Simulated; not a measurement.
# C9H12F3Os− (SMILES C=[CH][Os-]([CH]=C)([CH]=C)([CH]=C)[C](F)(F)F): levels of theory compared

Wanted: a comparison of 4 runs (HF/def2-SVP, B3LYP/def2-SVP, PBE0/def2-SVP, MP2/def2-SVP) of C9H12F3Os−. 

The calculation is run with an electronic-structure code.

2 further runs of the same task are left out: 2 set aside as unsound or not needed.

## 1. The molecule

C9H12F3Os− has 25 atoms, charge -1, and is taken as a singlet. As SMILES, `C=[CH][Os-]([CH]=C)([CH]=C)([CH]=C)[C](F)(F)F`. Geometry: a GFN2-xTB relaxation, a rough one for these elements and not checked as a minimum. This is one conformer, not always the lowest.

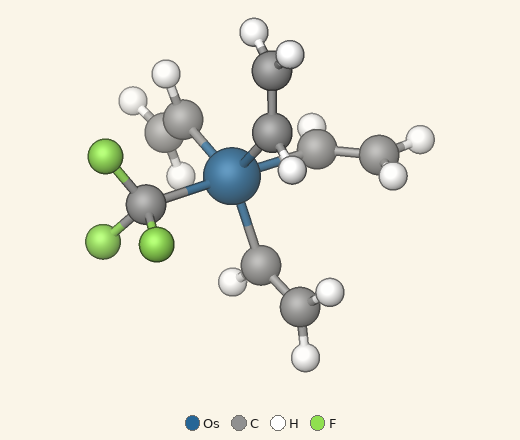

Viewed from a chosen angle; osmium blue, carbon grey, hydrogen white, fluorine green.

## 2. Energy and forces at HF/def2-SVP (core potential) (run 1)

File molecule.yaml:

```yaml
crystal:
  periodic: [false, false, false]
  atoms:
    - {symbol: Os, position_ang: [-0.254260, -0.040980, 0.225700]}
    - {symbol: C, position_ang: [0.798240, 0.064830, -1.579390]}
    - {symbol: C, position_ang: [2.090560, 0.296090, -1.786130]}
    - {symbol: H, position_ang: [0.235190, -0.103640, -2.509940]}
    - {symbol: H, position_ang: [2.789430, 0.471920, -0.979500]}
    - {symbol: H, position_ang: [2.543090, 0.322540, -2.776820]}
    - {symbol: C, position_ang: [-1.317710, -0.184660, 2.030120]}
    - {symbol: F, position_ang: [-0.508120, -0.262040, 3.159510]}
    - {symbol: F, position_ang: [-2.110960, -1.320680, 2.155220]}
    - {symbol: F, position_ang: [-2.201010, 0.833970, 2.366530]}
    - {symbol: C, position_ang: [0.718330, 1.639000, 0.713050]}
    - {symbol: C, position_ang: [0.437090, 2.906550, 0.458640]}
    - {symbol: H, position_ang: [1.545120, 1.400480, 1.407310]}
    - {symbol: H, position_ang: [-0.347440, 3.187940, -0.231180]}
    - {symbol: H, position_ang: [0.974410, 3.736040, 0.906220]}
    - {symbol: C, position_ang: [0.666600, -1.814590, 0.325430]}
    - {symbol: C, position_ang: [1.849670, -2.120340, 0.833450]}
    - {symbol: H, position_ang: [-0.028060, -2.627510, 0.045590]}
    - {symbol: H, position_ang: [2.572170, -1.357010, 1.090700]}
    - {symbol: H, position_ang: [2.178100, -3.139950, 1.006040]}
    - {symbol: C, position_ang: [-1.931440, 0.139250, -0.859960]}
    - {symbol: C, position_ang: [-2.584850, -0.782940, -1.550040]}
    - {symbol: H, position_ang: [-2.381260, 1.141660, -0.743830]}
    - {symbol: H, position_ang: [-2.176470, -1.773760, -1.704690]}
    - {symbol: H, position_ang: [-3.556430, -0.612160, -2.002060]}
basis:
  gaussian: {orbitals: def2-SVP}
total_charge: -1
hamiltonian: {xc: hf}
accuracy: high
output: {forces: true, orbitals: {seedname: orbitals}}
```

Run with:

```bash
$ dft run molecule.yaml --threads 8 --pin off --max-ram 17400MiB --events-out events.jsonl --progress --plain --runs-dir runs
```

Output:

```text
Warning: RAYON_NUM_THREADS=8 ignored (pool sized by the plan → 8); use --threads N
[... 14 lines left out ...]
Total energy: -20008.25297546 eV, -735.2897347674 hartree
[... 25 lines left out ...]
Dipole moment:    -0.007502    -0.013643    -0.181637 e Å
```

It took 30 s on 8 threads of Intel Xeon Platinum 8259CL at 2.50GHz (Skylake/Cascade Lake), shared host; peak memory 2.8 GiB.

## 3. Energy and gradient at B3LYP/def2-SVP (core potential) (run 2)

File job.yaml:

```yaml
crystal:
  periodic: [false, false, false]
  atoms:
    - {symbol: Os, position_ang: [-0.254260, -0.040980, 0.225700]}
    - {symbol: C, position_ang: [0.798240, 0.064830, -1.579390]}
    - {symbol: C, position_ang: [2.090560, 0.296090, -1.786130]}
    - {symbol: H, position_ang: [0.235190, -0.103640, -2.509940]}
    - {symbol: H, position_ang: [2.789430, 0.471920, -0.979500]}
    - {symbol: H, position_ang: [2.543090, 0.322540, -2.776820]}
    - {symbol: C, position_ang: [-1.317710, -0.184660, 2.030120]}
    - {symbol: F, position_ang: [-0.508120, -0.262040, 3.159510]}
    - {symbol: F, position_ang: [-2.110960, -1.320680, 2.155220]}
    - {symbol: F, position_ang: [-2.201010, 0.833970, 2.366530]}
    - {symbol: C, position_ang: [0.718330, 1.639000, 0.713050]}
    - {symbol: C, position_ang: [0.437090, 2.906550, 0.458640]}
    - {symbol: H, position_ang: [1.545120, 1.400480, 1.407310]}
    - {symbol: H, position_ang: [-0.347440, 3.187940, -0.231180]}
    - {symbol: H, position_ang: [0.974410, 3.736040, 0.906220]}
    - {symbol: C, position_ang: [0.666600, -1.814590, 0.325430]}
    - {symbol: C, position_ang: [1.849670, -2.120340, 0.833450]}
    - {symbol: H, position_ang: [-0.028060, -2.627510, 0.045590]}
    - {symbol: H, position_ang: [2.572170, -1.357010, 1.090700]}
    - {symbol: H, position_ang: [2.178100, -3.139950, 1.006040]}
    - {symbol: C, position_ang: [-1.931440, 0.139250, -0.859960]}
    - {symbol: C, position_ang: [-2.584850, -0.782940, -1.550040]}
    - {symbol: H, position_ang: [-2.381260, 1.141660, -0.743830]}
    - {symbol: H, position_ang: [-2.176470, -1.773760, -1.704690]}
    - {symbol: H, position_ang: [-3.556430, -0.612160, -2.002060]}
basis:
  gaussian: {orbitals: def2-SVP}
total_charge: -1
hamiltonian: {xc: {name: B3LYP}}
accuracy: high
output: {forces: true, orbitals: {seedname: orbitals}}
```

Run with:

```bash
$ dft run job.yaml --threads 8 --pin off --max-ram 17400MiB --events-out events.jsonl --progress --plain --runs-dir runs
```

Output:

```text
Warning: RAYON_NUM_THREADS=8 ignored (pool sized by the plan → 8); use --threads N
[... 17 lines left out ...]
Total energy: -20132.38820212 eV, -739.8516202049 hartree
[... 25 lines left out ...]
Dipole moment:    -0.035901    -0.015368    -0.095869 e Å
```

Wall time 34 s (8 threads of Intel Xeon Platinum 8259CL at 2.50GHz (Skylake/Cascade Lake), shared host); peak memory 3 GiB.

Run 3 isn't shown in full; the table further down has it.

## 4. Energy and gradient at MP2/def2-SVP (core potential) (run 4)

File input.yaml:

```yaml
crystal:
  periodic: [false, false, false]
  atoms:
    - {symbol: Os, position_ang: [-0.254260, -0.040980, 0.225700]}
    - {symbol: C, position_ang: [0.798240, 0.064830, -1.579390]}
    - {symbol: C, position_ang: [2.090560, 0.296090, -1.786130]}
    - {symbol: H, position_ang: [0.235190, -0.103640, -2.509940]}
    - {symbol: H, position_ang: [2.789430, 0.471920, -0.979500]}
    - {symbol: H, position_ang: [2.543090, 0.322540, -2.776820]}
    - {symbol: C, position_ang: [-1.317710, -0.184660, 2.030120]}
    - {symbol: F, position_ang: [-0.508120, -0.262040, 3.159510]}
    - {symbol: F, position_ang: [-2.110960, -1.320680, 2.155220]}
    - {symbol: F, position_ang: [-2.201010, 0.833970, 2.366530]}
    - {symbol: C, position_ang: [0.718330, 1.639000, 0.713050]}
    - {symbol: C, position_ang: [0.437090, 2.906550, 0.458640]}
    - {symbol: H, position_ang: [1.545120, 1.400480, 1.407310]}
    - {symbol: H, position_ang: [-0.347440, 3.187940, -0.231180]}
    - {symbol: H, position_ang: [0.974410, 3.736040, 0.906220]}
    - {symbol: C, position_ang: [0.666600, -1.814590, 0.325430]}
    - {symbol: C, position_ang: [1.849670, -2.120340, 0.833450]}
    - {symbol: H, position_ang: [-0.028060, -2.627510, 0.045590]}
    - {symbol: H, position_ang: [2.572170, -1.357010, 1.090700]}
    - {symbol: H, position_ang: [2.178100, -3.139950, 1.006040]}
    - {symbol: C, position_ang: [-1.931440, 0.139250, -0.859960]}
    - {symbol: C, position_ang: [-2.584850, -0.782940, -1.550040]}
    - {symbol: H, position_ang: [-2.381260, 1.141660, -0.743830]}
    - {symbol: H, position_ang: [-2.176470, -1.773760, -1.704690]}
    - {symbol: H, position_ang: [-3.556430, -0.612160, -2.002060]}
basis:
  gaussian:
    orbitals: def2-SVP
total_charge: -1
correlation:
  method: mp2
  frozen_orbitals: {C: 1, F: 1, H: 0, Os: 0}
accuracy: high
output:
  forces: true
  orbitals: {seedname: orbitals}
```

Run with:

```bash
$ dft run input.yaml --threads 8 --pin off --max-ram 17400MiB --events-out events.jsonl --progress --plain --runs-dir runs
```

Output:

```text
Warning: RAYON_NUM_THREADS=8 ignored (pool sized by the plan → 8); use --threads N
[... 11 lines left out ...]
12 core orbitals not correlated: weight in the atoms' cores, before any rotation towards them, 1.000 or more for the frozen orbitals, at most 0.000 for the correlated occupied ones
[... 3 lines left out ...]
Total energy: -20068.84030578 eV, -737.5162780889 hartree
[... 25 lines left out ...]
Dipole moment:     0.020494    -0.004438    -0.159518 e Å
```

It took 73 s on 8 threads of Intel Xeon Platinum 8259CL at 2.50GHz (Skylake/Cascade Lake), shared host; peak memory 3.4 GiB.

## 5. The series

```tsv
run	level	frozen core orbitals	energy (Eh)	HOMO energy (eV)	LUMO energy (eV)	HOMO–LUMO gap (eV)	wall time
1	HF/def2-SVP (core potential)	–	-735.289735	-4.76	5.78	10.55	30 s
2	B3LYP/def2-SVP (core potential)	–	-739.851620	-1.61	2.03	3.64	34 s
3	PBE0/def2-SVP (core potential)	–	-739.099929	-1.87	2.19	4.05	31 s
4	MP2/def2-SVP (core potential)	12	-737.516278	-4.76	5.78	10.55	73 s
```

## 6. Outcome

```
                                                    quantity          value
                                         run 4: total energy  -737.51628 Eh
                  run 4: HOMO energy (Hartree–Fock orbitals)       -4.76 eV
                  run 4: LUMO energy (Hartree–Fock orbitals)        5.78 eV
run 4: HOMO–LUMO gap (to an unbound level, set by the basis)       10.55 eV
         run 4: correlation energy (12 core orbitals frozen)    -2226.5 mEh
                             run 4: largest force on an atom     2.237 eV/Å
```

**Reading.** Over runs 1, 2, 3 the HOMO–LUMO gap runs from 3.64 eV (B3LYP/def2-SVP) to 10.55 eV (HF/def2-SVP). Exact exchange widens orbital gaps. The empty levels of an anion lie above zero and hang on the basis. Totals of different functionals can't be ranked against each other. All runs together took 2.8 min, the longest 73 s.
